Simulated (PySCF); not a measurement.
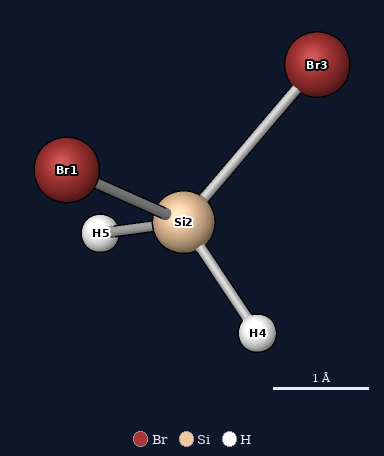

Figure 1. The input geometry (ball-and-stick view, seen at a tilt; atoms are numbered from 1 in the order of the input).

# Excited-state calculation of SiH2Br2

System: SiH2Br2 (dibromosilane).
Method: TDDFT PBE0/def2-SVPD, vertical, gas phase, core orbitals frozen in the response (PySCF 2.14.0).

The geometry comes from this level: GFN2-xTB.

## Input
```
{"job": {"kind": "uv", "xc": "PBE0", "basis": "def2-SVPD", "nstates": 6, "ntriplets": 2}, "charge": 0, "multiplicity": 1}
Br    -1.765479     1.112871    -0.061939
Si    -0.002066    -0.215088     0.009988
Br     1.807227     1.048439    -0.075258
H     -0.009715    -0.898591     1.284456
H     -0.021345    -1.044779    -1.174432
```

The first line tells a small driver script what to run in PySCF; the rest is the geometry in Å.

Run on 1 CPU thread, shared host.

Launch command:
```bash
OMP_NUM_THREADS=1 python <driver script> task.json out
```

## Log
```
coarse grid: 26024 points
cycle   1  E = -5437.6469548758  dE = -1.952e+00  |g| = 2.525e-01  |ddm| = 2.737e+00
cycle   2  E = -5437.6406333422  dE =  6.322e-03  |g| = 2.649e-01  |ddm| = 7.813e-01
cycle   3  E = -5437.6643816421  dE = -2.375e-02  |g| = 5.692e-02  |ddm| = 4.536e-01
cycle   4  E = -5437.6650071383  dE = -6.255e-04  |g| = 3.787e-03  |ddm| = 5.641e-02
cycle   5  E = -5437.6650095452  dE = -2.407e-06  |g| = 1.259e-03  |ddm| = 9.594e-03
final grid: 48824 points
cycle   6  E = -5437.6649816589  dE = -1.843e-07  |g| = 1.075e-03  |ddm| = 3.283e-03
cycle   7  E = -5437.6649817150  dE = -5.607e-08  |g| = 9.204e-04  |ddm| = 2.174e-03
cycle   8  E = -5437.6649818804  dE = -1.654e-07  |g| = 9.270e-05  |ddm| = 1.010e-03
cycle   9  E = -5437.6649818830  dE = -2.588e-09  |g| = 1.234e-05  |ddm| = 1.431e-04
cycle  10  E = -5437.6649818830  dE = -3.638e-11  |g| = 8.058e-07  |ddm| = 1.487e-05
```

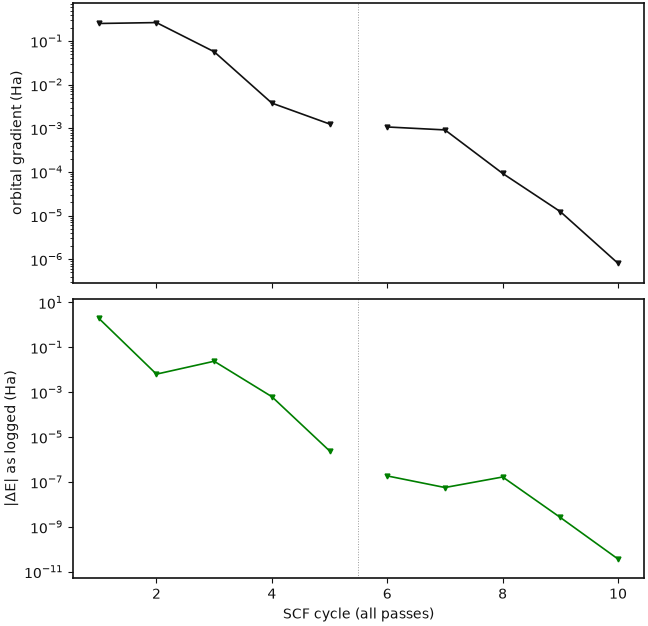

Figure 2. Convergence of the self-consistent field: orbital gradient and size of the energy change against the SCF cycle. The dotted line marks the change from a coarse to the final integration grid. The first 5 cycles use a coarse grid, the final grid takes over at cycle 6, and the field converges after 10 cycles in all.

```
converged SCF energy = -5437.6649818830

Static polarisability (au): isotropic 68.730, principal 56.802 64.981 84.407

Singlet excitations
state   eV       nm        f      main configurations
  1   6.5370    189.7   0.01454   H-1->L 0.97
  2   6.6236    187.2   0.04153   H->L 0.89, H-3->L+1 0.09
  3   6.7393    184.0   0.00000   H-2->L 0.64, H-1->L+1 0.35
  4   6.8402    181.3   0.02699   H->L+1 0.93
  5   6.8867    180.0   0.00000   H-1->L+1 0.64, H-2->L 0.35
  6   7.1069    174.5   0.00530   H-3->L 0.94

Triplet excitations (Tamm-Dancoff, eV): 6.0589 6.1775
```

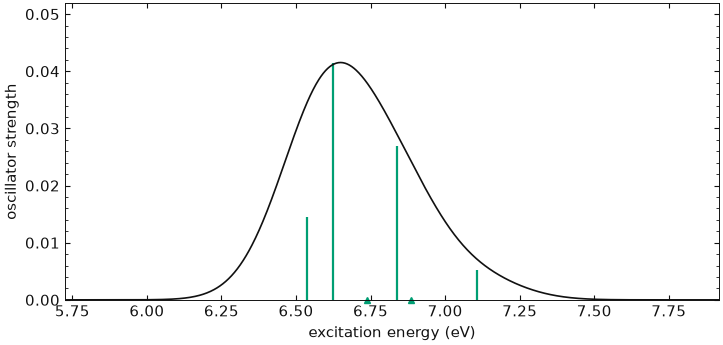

Figure 3. Computed excitations as sticks (degenerate states added up, dark ones marked on the axis), with a Gaussian envelope of 0.35 eV full width at half maximum, scaled to the tallest. Of the 6 states the lowest lies at 6.54 eV (f = 0.015); the strongest line is at 6.62 eV, or 187 nm (f = 0.042).

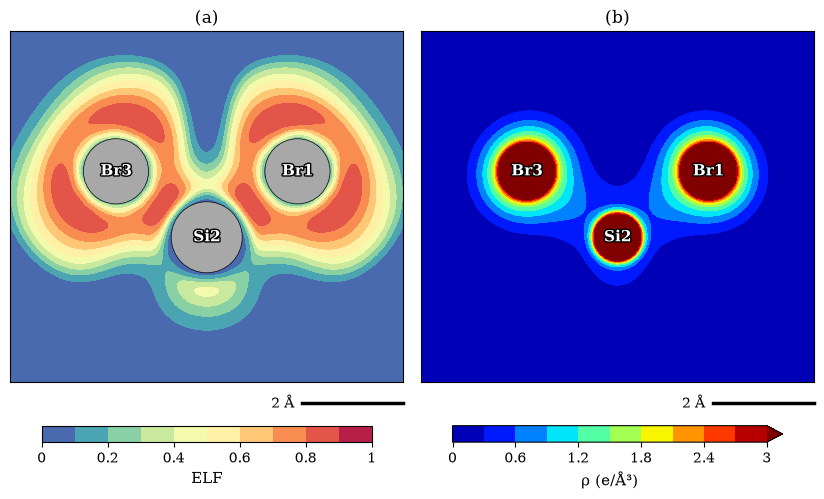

Figure 4. (a) ELF; (b) electron density on the plane of atoms Br1, Si2 and Br3. Grey discs, where drawn, cover atomic cores. Si–Br (2.21 Å): ρ at the midpoint is about 0.78 e/Å³; the ELF peaks at about 0.85 between the atoms (a polar covalent bond).

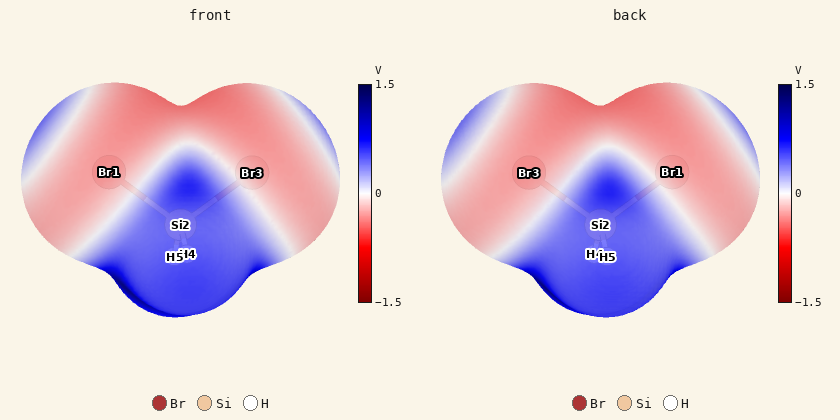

Figure 5. The electrostatic potential painted on the density surface at 0.001 e/bohr³, seen face on and from behind; red is negative and blue positive. Its dipole moment is 1.36 D.

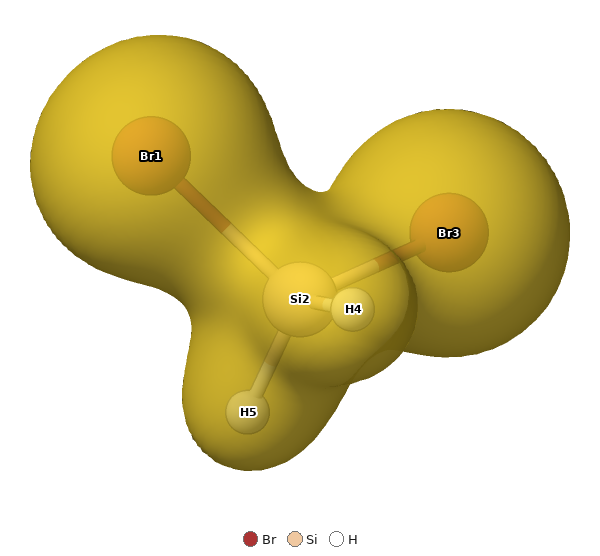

Figure 6. Isosurface of the total electron density at 0.2 e/Å³ (yellow), seen at an oblique angle. At this value the surface is in one piece. On the grid the lowest density along these lines, outside the cores, is 0.59 e/Å³ (Si–Br, 2.21 Å) and 0.84 e/Å³ (Si–H, 1.45 Å).

## Key numbers

| quantity | value |
| --- | --- |
| outcome | converged |
| total energy | −5437.664982 hartree |
| HOMO | −8.57 eV |
| LUMO | −0.70 eV |
| dipole moment | 1.36 D |
| mean polarisability | 68.73 a.u. |
| lowest singlet excitation | 6.54 eV |
| wall time | 9.5 s |
| peak memory | 0.52 GiB |

## Notes

Spin–orbit coupling is left out, which matters for the heavy atoms.

Hardware used: one thread of Arm Neoverse V2. The machine was shared with other jobs.
